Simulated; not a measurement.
# SiH2SO (SMILES O[Si]S): levels of theory compared

Aim: a comparison of 6 runs (UHF/STO-3G, B2PLYP/STO-3G, B3LYP/STO-3G, UB3LYP/STO-3G, CCSDT(Q)/STO-3G, CCSD/STO-3G) of SiH2SO. 

The results are computed with an electronic-structure code.

75 further runs of the same task are left out: 3 that didn't finish, 72 set aside as unsound or not needed.

**1. The system as given**

SiH2SO has 5 atoms, charge 0, and is taken as a singlet. As SMILES, `O[Si]S`. The S3–Si2 distance was set to 4.352 Å, away from the relaxed value. At this shape a bond of the SMILES string is far longer than usual.

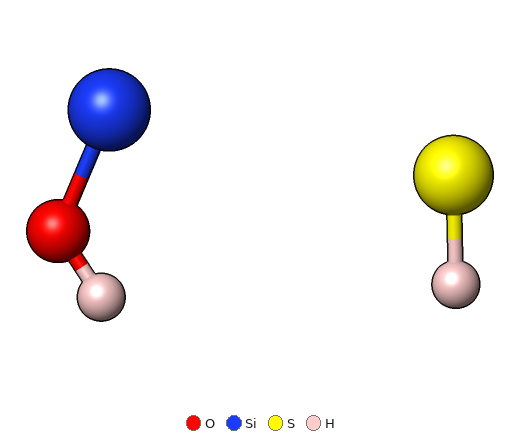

Viewed from a chosen angle; oxygen red, silicon blue, sulfur yellow, hydrogen pink.

**2. A single-point energy at UHF/STO-3G (run 1)**

molecule.yaml

```yaml
basis:
  gaussian:
    orbitals: STO-3G
crystal:
  periodic: [false, false, false]
  atoms:
    - symbol: O
      position_ang: [-3.319228, -0.826202, -0.765606]
    - symbol: Si
      position_ang: [-3.081328, 0.783998, -0.519306]
    - symbol: S
      position_ang: [1.167700, 1.118600, 0.360300]
    - symbol: H
      position_ang: [-2.613928, -1.475402, -0.707006]
    - symbol: H
      position_ang: [1.523000, -0.176500, 0.270700]
hamiltonian:
  xc: hf
magnetization:
  spin_polarized: true
accuracy: high
```

Started as:

```sh
$ dft run molecule.yaml --threads 1 --pin off --max-ram 2610MiB --events-out events.jsonl --progress --plain --runs-dir runs
```

Log:

```text
Warning: RAYON_NUM_THREADS=1 ignored (pool sized by the plan → 1); use --threads N
Functional definition: HF
  name "HF"
  exchange = exact_x
  correlation = 0
410 factors; integrals over basis functions are off by at most 3.2e-8 eV
mean field evaluation 1: about -20500.2421 eV, gradient 1.8e1 eV
mean field evaluation 2: about -20500.2793 eV, gradient 1.8e1 eV
mean field evaluation 4: about -20501.9847 eV, gradient 1.0e1 eV
mean field evaluation 8: about -20503.1724 eV, gradient 2.5e0 eV
mean field evaluation 16: about -20504.2198 eV, gradient 8.4e-3 eV
mean field evaluation 32: about -20499.8019 eV, gradient 1.8e1 eV
mean field evaluation 64: about -20508.0824 eV, gradient 3.7e-2 eV
mean field evaluation 96: about -20508.0852 eV, gradient 3.2e-1 eV
mean field evaluation 128: about -20507.6060 eV, gradient 3.5e-1 eV
mean field evaluation 160: about -20502.6740 eV, gradient 1.3e0 eV
mean field evaluation 192: about -20501.3146 eV, gradient 2.5e0 eV
mean field evaluation 224: about -20502.2918 eV, gradient 1.2e1 eV
mean field evaluation 256: about -20507.1976 eV, gradient 4.1e0 eV
mean field -20508.08661284 eV, -753.6582821414 hartree, gradient 2.5e-8 eV, S^2 1.005067; 6 other end points of the search recorded, 0 dependent functions left out
reference -20508.08661284 eV, -753.6582821414 hartree; 20, 20 occupied and 5, 5 virtual orbitals, 410 factors
Total energy: -20508.08661284 eV, -753.6582821414 hartree
```

It took 0.6 s on 1 thread of Arm Neoverse V2, shared host.

**3. The energy at B2PLYP/STO-3G (run 2)**

job.yaml

```yaml
crystal:
  periodic: [false, false, false]
  atoms:
    - {symbol: O, position_ang: [-3.319228, -0.826202, -0.765606]}
    - {symbol: Si, position_ang: [-3.081328, 0.783998, -0.519306]}
    - {symbol: S, position_ang: [1.167700, 1.118600, 0.360300]}
    - {symbol: H, position_ang: [-2.613928, -1.475402, -0.707006]}
    - {symbol: H, position_ang: [1.523000, -0.176500, 0.270700]}
basis:
  gaussian:
    orbitals: STO-3G
hamiltonian:
  xc: {name: B2PLYP}
correlation:
  frozen_orbitals: {H: 0, O: 1, S: 5, Si: 5}
accuracy: high
```

Started as:

```sh
$ dft run job.yaml --threads 1 --pin off --max-ram 2610MiB --events-out events.jsonl --progress --plain --runs-dir runs
```

Log:

```text
Warning: RAYON_NUM_THREADS=1 ignored (pool sized by the plan → 1); use --threads N
Functional definition: B2PLYP
  name "B2PLYP"
  parameter a = 0.53
  parameter c = 0.27
  exchange = (1 - a)*b88_x + a*exact_x
  correlation = (1 - c)*lyp_c + c*(mp2_os + mp2_ss)
410 factors; integrals over basis functions are off by at most 3.2e-8 eV
mean field evaluation 1: about -20528.9460 eV, gradient 2.4e1 eV
mean field evaluation 2: about -20528.9553 eV, gradient 2.4e1 eV
mean field evaluation 4: about -20530.1468 eV, gradient 1.9e1 eV
mean field evaluation 8: about -20436.8726 eV, gradient 4.8e1 eV
mean field evaluation 16: about -20534.0876 eV, gradient 8.9e-2 eV
mean field evaluation 32: about -20534.0266 eV, gradient 5.2e-1 eV
mean field evaluation 64: about -20425.3678 eV, gradient 3.4e1 eV
mean field -20534.08778748 eV, -754.6138076852 hartree, gradient 1.1e-8 eV, S^2 0.000000; 4 other end points of the search recorded, 0 dependent functions left out; unrestricted orbitals would lower it
11 core orbitals not correlated: weight in the atoms' cores, before any rotation towards them, 1.000 or more for the frozen orbitals, at most 0.000 for the correlated occupied ones
reference -20534.08780884 eV, -754.6138084701 hartree; 9, 9 occupied and 5, 5 virtual orbitals, 410 factors
second order -8.54434794 eV of doubles, -0.00000000 eV of singles
Total energy: -20536.39478278 eV, -754.6985881989 hartree
```

Run time: 2.2 s. Hardware: 1 thread of Arm Neoverse V2, shared host; peak memory 0.1 GiB.

**4. The energy at B3LYP/STO-3G (run 3)**

run.yaml

```yaml
crystal:
  periodic: [false, false, false]
  atoms:
    - {symbol: O, position_ang: [-3.319228, -0.826202, -0.765606]}
    - {symbol: Si, position_ang: [-3.081328, 0.783998, -0.519306]}
    - {symbol: S, position_ang: [1.167700, 1.118600, 0.360300]}
    - {symbol: H, position_ang: [-2.613928, -1.475402, -0.707006]}
    - {symbol: H, position_ang: [1.523000, -0.176500, 0.270700]}
basis:
  gaussian:
    orbitals: STO-3G
accuracy: high
hamiltonian:
  xc: {name: B3LYP}
```

Started as:

```sh
$ dft run run.yaml --threads 1 --pin off --max-ram 2610MiB --events-out events.jsonl --progress --plain --runs-dir runs
```

Log:

```text
Warning: RAYON_NUM_THREADS=1 ignored (pool sized by the plan → 1); use --threads N
Functional definition: B3LYP
  name "B3LYP"
  parameter a0 = 0.2
  parameter ax = 0.72
  parameter ac = 0.81
  exchange = (1 - a0 - ax)*slater_x + ax*b88_x + a0*exact_x
  correlation = (1 - ac)*vwn_rpa_c + ac*lyp_c
410 factors; integrals over basis functions are off by at most 3.2e-8 eV
mean field evaluation 1: about -20540.8377 eV, gradient 2.3e1 eV
mean field evaluation 2: about -20445.7948 eV, gradient 5.2e1 eV
mean field evaluation 4: about -20542.9690 eV, gradient 9.5e0 eV
mean field evaluation 8: about -20546.6310 eV, gradient 4.8e0 eV
mean field evaluation 16: about -20546.8156 eV, gradient 2.4e-2 eV
mean field evaluation 32: about -20546.5331 eV, gradient 5.0e0 eV
mean field -20546.81556930 eV, -755.0815450399 hartree, gradient 1.3e-8 eV, S^2 0.000000; 7 other end points of the search recorded, 0 dependent functions left out
reference -20546.81560244 eV, -755.0815462578 hartree; 20, 20 occupied and 5, 5 virtual orbitals, 410 factors
Total energy: -20546.81560244 eV, -755.0815462578 hartree
```

Wall time 1.8 s (1 thread of Arm Neoverse V2, shared host); peak memory 0.099 GiB.

Runs 4 to 5 aren't shown in full; the table further down has their settings and results.

**5. The energy at CCSD/STO-3G (run 6)**

Changes to molecule.yaml since step 2:

```diff
@@ -1,4 +1,3 @@
 basis:
-  gaussian:
-    orbitals: STO-3G
+  gaussian: {orbitals: STO-3G}
 crystal:
@@ -16,6 +15,4 @@
       position_ang: [1.523000, -0.176500, 0.270700]
-hamiltonian:
-  xc: hf
-magnetization:
-  spin_polarized: true
+scf: {omitted_lower_state_checks: [cluster_reference, increment]}
+correlation: {method: ccsd, frozen_orbitals: {H: 0, O: 1, S: 5, Si: 5}}
 accuracy: high
```

Started as:

```sh
$ dft run molecule.yaml --threads 1 --pin off --max-ram 2610MiB --events-out events.jsonl --progress --plain --runs-dir runs
```

Log:

```text
Warning: RAYON_NUM_THREADS=1 ignored (pool sized by the plan → 1); use --threads N
[... 13 lines left out ...]
11 core orbitals not correlated: weight in the atoms' cores, before any rotation towards them, 1.000 or more for the frozen orbitals, at most 0.000 for the correlated occupied ones
[... 63 lines left out ...]
WARN: these amplitudes may be one of several solutions (largest doubles amplitude 1.14, level shift 8.12 eV)
Total energy: -20510.65784080 eV, -753.7527730263 hartree
Checks for a lower state left out: cluster_reference, increment
```

It took 0.28 s on 1 thread of Arm Neoverse V2, shared host.

**6. Overview of the runs**

```
run            level  frozen core orbitals  energy (Eh)  wall time
  1       UHF/STO-3G                     –  -753.658282      0.6 s
  2    B2PLYP/STO-3G                    11  -754.698588      2.2 s
  3     B3LYP/STO-3G                     –  -755.081546      1.8 s
  4    UB3LYP/STO-3G                     –  -755.114407      4.8 s
  5  CCSDT(Q)/STO-3G                    11  -753.759490     0.78 s
  6      CCSD/STO-3G                    11  -753.752773     0.28 s
```

**7. Results**

```
                                           quantity          value
                                run 6: total energy  -753.75277 Eh
run 6: correlation energy (11 core orbitals frozen)     -236.6 mEh
                               run 6: T1 diagnostic          0.118
```

What this shows: Below the UHF energy at the same shape and in the same basis (STO-3G): CCSDT(Q) -101.2 mEh; CCSD -94.5 mEh. Some of these start from another determinant than that one, so these aren't their correlation energies. Totals of different functionals can't be ranked against each other. In run 6 the T1 diagnostic is large, so a single reference may not serve. In runs 2, 5, 6 the log says that unrestricted orbitals would lower the reference, so the values rest on an unstable closed-shell determinant (other closed-shell runs at this shape may share the fault). In runs 1, 2, 3, 4, 5, 6 the basis is minimal, so the values are rough. In runs 2, 3, 6 a closed-shell determinant meets a far-stretched bond, which it describes badly. Spin contamination of the reference: run 1 ⟨S²⟩ = 1.01, run 4 ⟨S²⟩ = 0.84. Where it is this large, the reference is a mixture of spin states, and values that rest on it are in doubt. All runs together took 10 s, the longest 4.8 s.
